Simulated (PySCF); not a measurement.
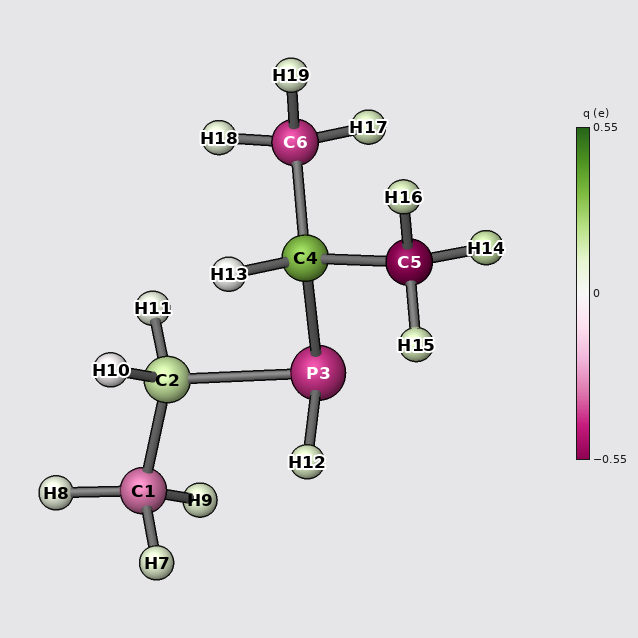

Atoms are coloured by their ESP-fitted charges. The computed structure is the end point of a GFN2-xTB optimisation. No frequency run is at hand to confirm it as a minimum. Properties computed with PBE0/pcSseg-1, gas phase (PySCF 2.14.0).

Give the ESP-fitted charges atom by atom.

| atom | value (e) |
| --- | --- |
| C1 | −0.33 |
| C2 | 0.18 |
| P3 | −0.41 |
| C4 | 0.32 |
| C5 | −0.55 |
| C6 | −0.40 |
| H7 | 0.10 |
| H8 | 0.06 |
| H9 | 0.11 |
| H10 | −0.02 |
| H11 | 0.05 |
| H12 | 0.12 |
| H13 | 0.02 |
| H14 | 0.16 |
| H15 | 0.14 |
| H16 | 0.14 |
| H17 | 0.13 |
| H18 | 0.08 |
| H19 | 0.10 |

The geometry is semi-empirical. Around P such bond lengths and angles can be off by a tenth of an ångström or more and by several degrees, and values that hang on the shape move with them.

Run time: the PBE0/pcSseg-1 NMR shielding run behind this (19 atoms in its input) took 24 s on one thread of Arm Neoverse V1, with a peak memory of 0.79 GiB. The host was shared with other jobs, which can slow a run.
